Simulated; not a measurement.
Geometry relaxation of AlGaAsN (part 1 of 2)

The run: geometry relaxation of AlGaAsN (Pmm2, 4 atoms in the cell). Method and program: DFT PBE, scalar-relativistic, plane waves, PAW, no spin polarisation.

Figures and captions count atoms from 1; the log counts them from 0 in places.

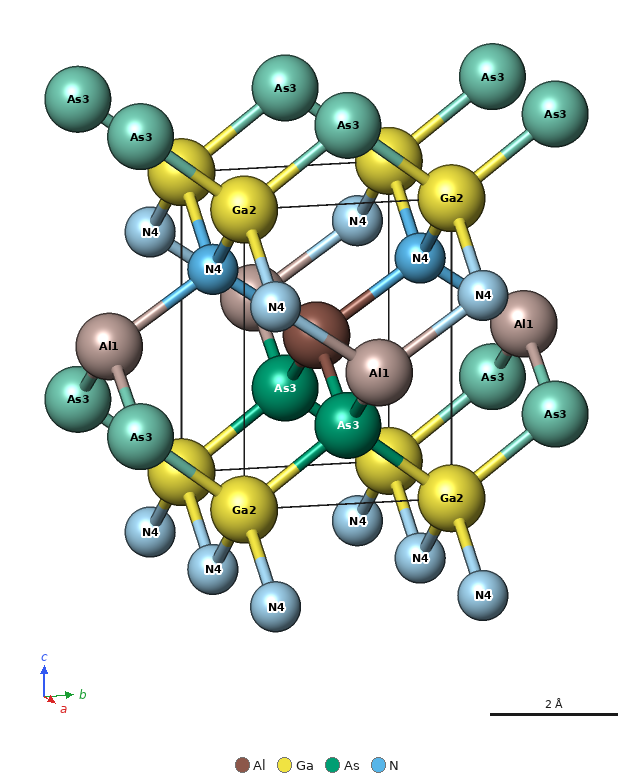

*The starting structure (ball-and-stick view of the cell of the calculation, seen slightly off an axis; neighbours outside the cell are drawn fainter; atoms are numbered from 1 in the order of the input). An atom can appear more than once, as a periodic image.*

Near neighbours in the periodic cell (some may lie outside the picture): Al has 2 As at 2.06 Å and 2 N at 2.06 Å; Ga has 2 As at 2.12 Å and 2 N at 2.12 Å; As has 2 Al at 2.06 Å and 2 Ga at 2.12 Å; N has 2 Al at 2.06 Å and 2 Ga at 2.12 Å.

### Input file
```yaml
crystal:
  lattice:
    - [3.4194213412, 0.0, 0.0]
    - [0.0, 3.4194213412, 0.0]
    - [0.0, 0.0, 4.8161598266]
  atoms:
    - { symbol: Al, position: [0.5, 0.5, 0.5] }
    - { symbol: Ga, position: [0.0, 0.0, 0.0] }
    - { symbol: As, position: [0.0, 0.5, 0.26173519] }
    - { symbol: "N", position: [0.5, 0.0, 0.73826481] }
basis:
  ecutwfc: 420
kpoints:
  mp_grid: { grid: [6, 6, 4] }
hamiltonian:
  xc: pbe
scf:
  occupations: { method: gaussian, width: 0.1 }
output:
  forces: true
  stress: true
  eigenvalues: true
relax:
  adjacent_minimum: "off"
  f_tol: 0.05
  max_steps: 80
  cell: { stress_tol: 0.5 }
```

Run on 2 threads of Oxide Virtual Turin-like (Zen 5), 32 GiB of memory available, shared host.

Launch command:
```bash
dft run input.yaml --threads 2 --pin off --max-ram 6144MiB --backend cpu --events-out ev --progress --plain --runs-dir out
```

### Log
```
Engine: dft, x86_64-unknown-linux-gnu
Pseudopotentials: kind: paw
Pseudopotential: Al, paw, valence charge 3, recommended cutoff 420 eV (normal), Al.paw
Pseudopotential: Ga, paw, valence charge 13, recommended cutoff 420 eV (normal), Ga.paw
Pseudopotential: As, paw, valence charge 15, recommended cutoff 420 eV (normal), As.paw
Pseudopotential: N, paw, valence charge 5, recommended cutoff 420 eV (normal), N.paw
Functional definition: PBE
  parameter kappa = 0.804
  parameter beta = 0.06672455060314922
  exchange = pbe_x(kappa = kappa, mu = beta*pi^2/3)
  correlation = pbe_c(beta = beta)
Crystal: 4 atoms, lattice volume = 56.313 Å³
Basis set: ecut = 420 eV, 1085 PW (Γ), exchange–correlation on 48×48×72 points (8 copies of the dense FFT grid, shifted against one another)
Bands: 22, of which v1, the nominal top of the filled ones, is band 18 counted from 1 (17 counted from 0)
Symmetry: 4 space group operations
Space group: Pmm2 (ITA 25), of the structure as read, at distance tolerance 3.8e-5 Å
k-points: 48 of 144 (time reversal used)
Non-local potential: Al, projectors of the file, l = 0: 2, l = 1: 2, l = 2: 1
Non-local potential: Ga, projectors of the file, l = 0: 2, l = 1: 2, l = 2: 3, l = 3: 1
Non-local potential: As, projectors of the file, l = 0: 2, l = 1: 2, l = 2: 3, l = 3: 1
Non-local potential: N, projectors of the file, l = 0: 2, l = 1: 2, l = 2: 1
PAW form: soft (Blöchl's): semilocal exchange-correlation on the pseudo side does not see the compensation charge
PAW one-centre angular grid: Al, 110 points (default); XC on 64 Gauss nodes
PAW one-centre angular grid: Ga, 590 points (default); XC on 64 Gauss nodes
PAW one-centre angular grid: As, 590 points (default); XC on 64 Gauss nodes
PAW one-centre angular grid: N, 110 points (default); XC on 64 Gauss nodes
Initial density: superposition of atomic densities (neutral atoms: chi_scale 0, normalization atom), corrected by the library's trained network
Initial wavefunctions: pseudopotential atomic-orbital guess
Functional: x = pbe(κ = 0.804, μ = 0.2195149727645171), c = pbe(β = 0.06672455060314922)
SCF iter   1: F=—  HF=-9559.022744 eV  |F-HF|=—  |Δ(HF+E_count)|=         —  Δρ=2.06e-3  dr2=1.63e-3  ethr=1.77e-3  ⟨swp⟩=5.8  Hψ=5092  notcnv=0
preconditioner: auto → none  [insulator: Δε(μ)=0.626 eV  Ē_g=14.070 eV  σ=0.100 eV  W_gap=1.00  n_scr=14 (ndim 8)  ℏωp=25.2 eV  f_vac=0.000  D(μ)=0.00/eV (n_scr^D=0)  ε∞_Penn≈4.2]
SCF iter   2: F=—  HF=-9559.023268 eV  |F-HF|=—  |Δ(HF+E_count)|=   5.24e-4  Δρ=8.34e-4  dr2=1.97e-4  ethr=4.53e-6  ⟨swp⟩=2.0  Hψ=1943  notcnv=0
SCF iter   3: F=—  HF=-9559.023449 eV  |F-HF|=—  |Δ(HF+E_count)|=   1.81e-4  Δρ=1.95e-4  dr2=1.61e-5  ethr=5.47e-7  ⟨swp⟩=2.4  Hψ=1617  notcnv=0
SCF iter   4: F=—  HF=-9559.023480 eV  |F-HF|=—  |Δ(HF+E_count)|=   3.13e-5  Δρ=4.75e-5  dr2=1.62e-6  ethr=4.47e-8  ⟨swp⟩=2.4  Hψ=1628  notcnv=0
iter 5 did not close the SCF: its close was put off for the readings that it lacked (scf_convergence_deferred on its scf_iter line)
SCF iter   5: F=-9559.023481 eV  HF=-9559.023481 eV  |F-HF|=1.83e-9  |Δ(HF+E_count)|=   7.63e-7  Δρ=1.20e-5  dr2=8.48e-8  ethr=4.49e-9  ⟨swp⟩=2.4  Hψ=1610  notcnv=0
SCF iter   6: F=-9559.023481 eV  HF=-9559.023481 eV  |F-HF|=2.48e-9  |Δ(HF+E_count)|=   3.26e-8  Δρ=3.02e-6  dr2=3.32e-9  ethr=2.36e-10  ⟨swp⟩=3.1  Hψ=3880  notcnv=0
SCF 1 converged in 6 iterations: F = -9559.023481 eV  dr2 = 3.32e-9
  greatest PAW one-centre occupation: 0.999 electrons in one spin orbital (limit 2), on the As atom at site 2 (counted from 0), in its partial waves of l = 2
relax step   1: F+E_penalty+E_count = -9559.02348115 eV  Δ(F+E_penalty+E_count) = +0.000e0 eV  max|allowed force component| = 8.664e0 eV/Å  Δτ_max = 0.0000 Å  P = +36.606 GPa  Ω = 56.313 Å³  (6 SCF iters, dr2 threshold 1.00e-7 eV, accepted)
Crystal: 4 atoms, lattice volume = 61.102 Å³
Basis set: ecut = 420 eV, 1205 PW (Γ), exchange–correlation on 48×48×72 points (8 copies of the dense FFT grid, shifted against one another)
Initial density: handed on by an earlier stage of this run
Initial wavefunctions: those handed on with the density
iter 1 solved again at ethr=4.95e-4 eV; its pass at ethr=3.10e-3 eV (dr2=1.78e-1 eV) is discarded
SCF iter   1: F=—  HF=-9561.551956 eV  |F-HF|=—  |Δ(HF+E_count)|=         —  Δρ=2.32e-2  dr2=1.80e-1  ethr=4.95e-4  ⟨swp⟩=1.0  Hψ=6273  notcnv=0
preconditioner: auto → none  [insulator: Δε(μ)=0.438 eV  Ē_g=13.814 eV  σ=0.100 eV  W_gap=0.54  n_scr=14 (ndim 8)  ℏωp=24.2 eV  f_vac=0.008  D(μ)=0.30/eV (n_scr^D=0)  ε∞_Penn≈4.1]
SCF iter   2: F=—  HF=-9561.515647 eV  |F-HF|=—  |Δ(HF+E_count)|=   3.63e-2  Δρ=9.30e-3  dr2=2.21e-2  ethr=4.95e-4  ⟨swp⟩=2.3  Hψ=1752  notcnv=0
SCF iter   3: F=—  HF=-9561.516310 eV  |F-HF|=—  |Δ(HF+E_count)|=   6.62e-4  Δρ=3.09e-3  dr2=4.43e-3  ethr=6.15e-5  ⟨swp⟩=2.0  Hψ=1980  notcnv=0
SCF iter   4: F=—  HF=-9561.515157 eV  |F-HF|=—  |Δ(HF+E_count)|=   1.15e-3  Δρ=6.78e-4  dr2=1.43e-4  ethr=1.23e-5  ⟨swp⟩=2.0  Hψ=1723  notcnv=0
SCF iter   5: F=—  HF=-9561.515243 eV  |F-HF|=—  |Δ(HF+E_count)|=   8.64e-5  Δρ=1.37e-4  dr2=5.34e-6  ethr=3.97e-7  ⟨swp⟩=2.0  Hψ=1697  notcnv=0
SCF iter   6: F=—  HF=-9561.515248 eV  |F-HF|=—  |Δ(HF+E_count)|=   5.38e-6  Δρ=4.56e-5  dr2=1.26e-6  ethr=1.11e-9  ⟨swp⟩=8.0  Hψ=5949  notcnv=0
SCF iter   7: F=-9561.515248 eV  HF=-9561.515248 eV  |F-HF|=4.55e-9  |Δ(HF+E_count)|=   3.57e-7  Δρ=1.07e-5  dr2=5.91e-8  ethr=1.11e-9  ⟨swp⟩=6.2  Hψ=5244  notcnv=0
SCF 2 converged in 7 iterations: F = -9561.515248 eV  dr2 = 5.91e-8
relax step   2: F+E_penalty+E_count = -9561.51524802 eV  Δ(F+E_penalty+E_count) = -2.492e0 eV  max|allowed force component| = 2.490e0 eV/Å  Δτ_max = 0.1950 Å  P = +11.838 GPa  Ω = 61.102 Å³  energy of the carried Pulay correction = -6.077e-3 eV  (7 SCF iters, dr2 threshold 4.00e-7 eV, accepted)
Crystal: 4 atoms, lattice volume = 64.043 Å³
Basis set: ecut = 420 eV, 1253 PW (Γ), exchange–correlation on 48×48×72 points (8 copies of the dense FFT grid, shifted against one another)
iter 1 solved again at ethr=1.58e-4 eV; its pass at ethr=3.10e-3 eV (dr2=5.67e-2 eV) is discarded
SCF iter   1: F=—  HF=-9561.870900 eV  |F-HF|=—  |Δ(HF+E_count)|=         —  Δρ=1.10e-2  dr2=5.67e-2  ethr=1.58e-4  ⟨swp⟩=1.3  Hψ=6789  notcnv=0
preconditioner: auto → Kerker (q_TF=auto, 2.479 Å⁻¹)  [metal: Δε(μ)=0.029 eV  Ē_g=13.382 eV  σ=0.100 eV  W_gap=0.16  n_scr=16 (ndim 8)  ℏωp=23.7 eV  f_vac=0.007  D(μ)=1.17/eV (n_scr^D=6)]
SCF iter   2: F=—  HF=-9561.863033 eV  |F-HF|=—  |Δ(HF+E_count)|=   7.87e-3  Δρ=6.00e-3  dr2=1.81e-2  ethr=1.58e-4  ⟨swp⟩=1.4  Hψ=1119  notcnv=0
SCF iter   3: F=—  HF=-9561.862221 eV  |F-HF|=—  |Δ(HF+E_count)|=   8.12e-4  Δρ=1.38e-3  dr2=1.35e-3  ethr=5.02e-5  ⟨swp⟩=2.0  Hψ=1766  notcnv=0
SCF iter   4: F=—  HF=-9561.862066 eV  |F-HF|=—  |Δ(HF+E_count)|=   1.55e-4  Δρ=7.21e-4  dr2=4.86e-4  ethr=3.74e-6  ⟨swp⟩=2.0  Hψ=1921  notcnv=0
SCF iter   5: F=—  HF=-9561.862222 eV  |F-HF|=—  |Δ(HF+E_count)|=   1.57e-4  Δρ=3.37e-4  dr2=1.33e-4  ethr=1.35e-6  ⟨swp⟩=2.0  Hψ=1917  notcnv=0
SCF iter   6: F=—  HF=-9561.862188 eV  |F-HF|=—  |Δ(HF+E_count)|=   3.44e-5  Δρ=1.75e-4  dr2=2.45e-5  ethr=3.71e-7  ⟨swp⟩=3.0  Hψ=1938  notcnv=0
SCF iter   7: F=—  HF=-9561.862195 eV  |F-HF|=—  |Δ(HF+E_count)|=   7.39e-6  Δρ=7.99e-5  dr2=6.37e-6  ethr=6.80e-8  ⟨swp⟩=2.2  Hψ=1754  notcnv=0
SCF iter   8: F=—  HF=-9561.862195 eV  |F-HF|=—  |Δ(HF+E_count)|=   1.55e-7  Δρ=3.43e-5  dr2=9.63e-7  ethr=1.77e-8  ⟨swp⟩=2.0  Hψ=1921  notcnv=0
SCF iter   9: F=-9561.862194 eV  HF=-9561.862194 eV  |F-HF|=1.77e-8  |Δ(HF+E_count)|=   4.76e-7  Δρ=1.24e-5  dr2=1.52e-7  ethr=1.11e-9  ⟨swp⟩=6.8  Hψ=5485  notcnv=0
SCF 3 converged in 9 iterations: F = -9561.862194 eV  dr2 = 1.52e-7
relax step   3: F+E_penalty+E_count = -9561.86219450 eV  Δ(F+E_penalty+E_count) = -3.469e-1 eV  max|allowed force component| = 4.244e-1 eV/Å  Δτ_max = 0.0895 Å  P = +3.326 GPa  Ω = 64.043 Å³  energy of the carried Pulay correction = -9.570e-3 eV  (9 SCF iters, dr2 threshold 4.00e-7 eV, accepted)
Crystal: 4 atoms, lattice volume = 65.463 Å³
Basis set: ecut = 420 eV, 1271 PW (Γ), exchange–correlation on 48×48×72 points (8 copies of the dense FFT grid, shifted against one another)
iter 1 solved again at ethr=2.61e-5 eV; its pass at ethr=3.10e-3 eV (dr2=9.39e-3 eV) is discarded
SCF iter   1: F=—  HF=-9561.908591 eV  |F-HF|=—  |Δ(HF+E_count)|=         —  Δρ=3.97e-3  dr2=9.39e-3  ethr=2.61e-5  ⟨swp⟩=2.0  Hψ=6719  notcnv=0
preconditioner: auto → Kerker (q_TF=auto, 2.469 Å⁻¹)  [metal: Δε(μ)=0.033 eV  Ē_g=13.228 eV  σ=0.100 eV  W_gap=0.19  n_scr=16 (ndim 8)  ℏωp=23.4 eV  f_vac=0.005  D(μ)=1.10/eV (n_scr^D=4)]
SCF iter   2: F=—  HF=-9561.907112 eV  |F-HF|=—  |Δ(HF+E_count)|=   1.48e-3  Δρ=2.18e-3  dr2=3.53e-3  ethr=2.61e-5  ⟨swp⟩=1.0  Hψ=1057  notcnv=0
SCF iter   3: F=—  HF=-9561.906729 eV  |F-HF|=—  |Δ(HF+E_count)|=   3.83e-4  Δρ=4.58e-4  dr2=1.46e-4  ethr=9.80e-6  ⟨swp⟩=2.1  Hψ=1638  notcnv=0
SCF iter   4: F=—  HF=-9561.906626 eV  |F-HF|=—  |Δ(HF+E_count)|=   1.03e-4  Δρ=2.44e-4  dr2=3.73e-5  ethr=4.06e-7  ⟨swp⟩=2.0  Hψ=1922  notcnv=0
SCF iter   5: F=—  HF=-9561.906629 eV  |F-HF|=—  |Δ(HF+E_count)|=   2.96e-6  Δρ=1.14e-4  dr2=1.53e-5  ethr=1.04e-7  ⟨swp⟩=2.0  Hψ=1923  notcnv=0
SCF iter   6: F=—  HF=-9561.906628 eV  |F-HF|=—  |Δ(HF+E_count)|=   1.29e-6  Δρ=4.46e-5  dr2=1.75e-6  ethr=4.25e-8  ⟨swp⟩=2.0  Hψ=1922  notcnv=0
SCF iter   7: F=—  HF=-9561.906628 eV  |F-HF|=—  |Δ(HF+E_count)|=   4.37e-7  Δρ=2.79e-5  dr2=5.37e-7  ethr=1.11e-9  ⟨swp⟩=6.8  Hψ=5545  notcnv=0
SCF iter   8: F=-9561.906628 eV  HF=-9561.906628 eV  |F-HF|=5.92e-9  |Δ(HF+E_count)|=   8.42e-8  Δρ=5.82e-6  dr2=2.87e-8  ethr=1.11e-9  ⟨swp⟩=4.9  Hψ=3964  notcnv=0
SCF 4 converged in 8 iterations: F = -9561.906628 eV  dr2 = 2.87e-8
relax step   4: F+E_penalty+E_count = -9561.90662819 eV  Δ(F+E_penalty+E_count) = -4.443e-2 eV  max|allowed force component| = 1.298e-1 eV/Å  Δτ_max = 0.0219 Å  P = +0.706 GPa  Ω = 65.463 Å³  energy of the carried Pulay correction = -1.120e-2 eV  (8 SCF iters, dr2 threshold 4.00e-7 eV, accepted)
Crystal: 4 atoms, lattice volume = 66.019 Å³
Basis set: ecut = 420 eV, 1291 PW (Γ), exchange–correlation on 48×48×72 points (8 copies of the dense FFT grid, shifted against one another)
iter 1 solved again at ethr=2.25e-5 eV; its pass at ethr=3.10e-3 eV (dr2=8.11e-3 eV) is discarded
SCF iter   1: F=—  HF=-9561.915557 eV  |F-HF|=—  |Δ(HF+E_count)|=         —  Δρ=3.24e-3  dr2=8.28e-3  ethr=2.25e-5  ⟨swp⟩=2.0  Hψ=6617  notcnv=0
preconditioner: auto → Kerker (q_TF=auto, 2.466 Å⁻¹)  [metal: Δε(μ)=0.051 eV  Ē_g=13.190 eV  σ=0.100 eV  W_gap=0.28  n_scr=18 (ndim 8)  ℏωp=23.3 eV  f_vac=0.006  D(μ)=1.07/eV (n_scr^D=4)]
SCF iter   2: F=—  HF=-9561.914393 eV  |F-HF|=—  |Δ(HF+E_count)|=   1.16e-3  Δρ=1.87e-3  dr2=3.61e-3  ethr=2.25e-5  ⟨swp⟩=1.0  Hψ=1057  notcnv=0
SCF iter   3: F=—  HF=-9561.913780 eV  |F-HF|=—  |Δ(HF+E_count)|=   6.13e-4  Δρ=4.87e-4  dr2=1.50e-4  ethr=1.00e-5  ⟨swp⟩=2.1  Hψ=1637  notcnv=0
SCF iter   4: F=—  HF=-9561.913612 eV  |F-HF|=—  |Δ(HF+E_count)|=   1.68e-4  Δρ=2.45e-4  dr2=5.32e-5  ethr=4.18e-7  ⟨swp⟩=2.0  Hψ=1891  notcnv=0
SCF iter   5: F=—  HF=-9561.913597 eV  |F-HF|=—  |Δ(HF+E_count)|=   1.51e-5  Δρ=1.14e-4  dr2=1.94e-5  ethr=1.48e-7  ⟨swp⟩=2.0  Hψ=1923  notcnv=0
SCF iter   6: F=—  HF=-9561.913593 eV  |F-HF|=—  |Δ(HF+E_count)|=   3.94e-6  Δρ=3.73e-5  dr2=1.54e-6  ethr=5.40e-8  ⟨swp⟩=2.0  Hψ=1922  notcnv=0
SCF iter   7: F=-9561.913593 eV  HF=-9561.913593 eV  |F-HF|=5.32e-8  |Δ(HF+E_count)|=   3.88e-7  Δρ=1.93e-5  dr2=3.23e-7  ethr=1.11e-9  ⟨swp⟩=7.0  Hψ=5397  notcnv=0
SCF 5 converged in 7 iterations: F = -9561.913593 eV  dr2 = 3.23e-7
relax step   5: F+E_penalty+E_count = -9561.91359333 eV  Δ(F+E_penalty+E_count) = -6.965e-3 eV  max|allowed force component| = 9.299e-2 eV/Å  Δτ_max = 0.0195 Å  P = -0.234 GPa  Ω = 66.019 Å³  energy of the carried Pulay correction = -1.182e-2 eV  (7 SCF iters, dr2 threshold 4.00e-7 eV, accepted)
Crystal: 4 atoms, lattice volume = 65.816 Å³
Basis set: ecut = 420 eV, 1275 PW (Γ), exchange–correlation on 48×48×72 points (8 copies of the dense FFT grid, shifted against one another)
iter 1 solved again at ethr=6.48e-7 eV; its pass at ethr=3.10e-3 eV (dr2=2.33e-4 eV) is discarded
SCF iter   1: F=—  HF=-9561.915210 eV  |F-HF|=—  |Δ(HF+E_count)|=         —  Δρ=6.18e-4  dr2=2.59e-4  ethr=6.48e-7  ⟨swp⟩=3.4  Hψ=6600  notcnv=0
preconditioner: auto → Kerker (q_TF=auto, 2.467 Å⁻¹)  [metal: Δε(μ)=0.047 eV  Ē_g=13.211 eV  σ=0.100 eV  W_gap=0.26  n_scr=14 (ndim 8)  ℏωp=23.3 eV  f_vac=0.005  D(μ)=1.11/eV (n_scr^D=4)]
SCF iter   2: F=—  HF=-9561.915038 eV  |F-HF|=—  |Δ(HF+E_count)|=   1.72e-4  Δρ=2.72e-4  dr2=7.25e-5  ethr=6.48e-7  ⟨swp⟩=2.0  Hψ=1290  notcnv=0
SCF iter   3: F=—  HF=-9561.915032 eV  |F-HF|=—  |Δ(HF+E_count)|=   6.17e-6  Δρ=1.57e-4  dr2=3.01e-5  ethr=2.01e-7  ⟨swp⟩=1.0  Hψ=1058  notcnv=0
SCF iter   4: F=—  HF=-9561.915027 eV  |F-HF|=—  |Δ(HF+E_count)|=   4.70e-6  Δρ=3.85e-5  dr2=1.04e-6  ethr=8.36e-8  ⟨swp⟩=2.0  Hψ=1391  notcnv=0
SCF iter   5: F=—  HF=-9561.915028 eV  |F-HF|=—  |Δ(HF+E_count)|=   4.08e-7  Δρ=2.63e-5  dr2=4.37e-7  ethr=1.11e-9  ⟨swp⟩=7.0  Hψ=5621  notcnv=0
SCF iter   6: F=-9561.915027 eV  HF=-9561.915027 eV  |F-HF|=1.21e-8  |Δ(HF+E_count)|=   3.39e-7  Δρ=7.91e-6  dr2=6.92e-8  ethr=1.11e-9  ⟨swp⟩=5.8  Hψ=4843  notcnv=0
SCF 6 converged in 6 iterations: F = -9561.915027 eV  dr2 = 6.92e-8
relax step   6: F+E_penalty+E_count = -9561.91502741 eV  Δ(F+E_penalty+E_count) = -1.434e-3 eV  max|allowed force component| = 1.376e-2 eV/Å  Δτ_max = 0.0057 Å  P = +0.042 GPa  Ω = 65.816 Å³  energy of the carried Pulay correction = -1.160e-2 eV  (6 SCF iters, dr2 threshold 4.00e-7 eV, accepted)
Basis set: ecut = 420 eV, 1275 PW (Γ), exchange–correlation on 50×48×72 points (8 copies of the dense FFT grid, shifted against one another)
Initial wavefunctions: pseudopotential atomic-orbital guess (no wavefunctions were taken with the density)
iter 1 solved again at ethr=3.13e-7 eV; its pass at ethr=3.10e-3 eV (dr2=1.13e-4 eV) is discarded
SCF iter   1: F=—  HF=-9561.933749 eV  |F-HF|=—  |Δ(HF+E_count)|=         —  Δρ=1.31e-3  dr2=1.20e-4  ethr=3.13e-7  ⟨swp⟩=2.3  Hψ=7357  notcnv=0
preconditioner: auto → Kerker (q_TF=auto, 2.467 Å⁻¹)  [metal: Δε(μ)=0.047 eV  Ē_g=13.210 eV  σ=0.100 eV  W_gap=0.26  n_scr=14 (ndim 8)  ℏωp=23.3 eV  f_vac=0.004  D(μ)=1.11/eV (n_scr^D=4)]
SCF iter   2: F=—  HF=-9561.939267 eV  |F-HF|=—  |Δ(HF+E_count)|=   5.52e-3  Δρ=6.53e-4  dr2=2.44e-5  ethr=3.13e-7  ⟨swp⟩=2.0  Hψ=1660  notcnv=0
SCF iter   3: F=—  HF=-9561.940752 eV  |F-HF|=—  |Δ(HF+E_count)|=   1.48e-3  Δρ=2.90e-4  dr2=4.50e-6  ethr=6.79e-8  ⟨swp⟩=2.0  Hψ=1303  notcnv=0
SCF iter   4: F=—  HF=-9561.941093 eV  |F-HF|=—  |Δ(HF+E_count)|=   3.42e-4  Δρ=1.44e-5  dr2=7.31e-8  ethr=1.25e-8  ⟨swp⟩=2.0  Hψ=1667  notcnv=0
SCF iter   5: F=—  HF=-9561.941095 eV  |F-HF|=—  |Δ(HF+E_count)|=   2.15e-6  Δρ=6.22e-6  dr2=1.97e-8  ethr=2.03e-10  ⟨swp⟩=2.0  Hψ=1905  notcnv=0
SCF iter   6: F=—  HF=-9561.941095 eV  |F-HF|=—  |Δ(HF+E_count)|=   6.84e-8  Δρ=2.79e-6  dr2=8.39e-9  ethr=5.47e-11  ⟨swp⟩=2.0  Hψ=1483  notcnv=0
SCF iter   7: F=-9561.941095 eV  HF=-9561.941095 eV  |F-HF|=3.35e-10  |Δ(HF+E_count)|=   1.10e-8  Δρ=1.26e-6  dr2=2.37e-9  ethr=1.11e-11  ⟨swp⟩=4.0  Hψ=3850  notcnv=0
SCF 7 converged in 7 iterations: F = -9561.941095 eV  dr2 = 2.37e-9
```
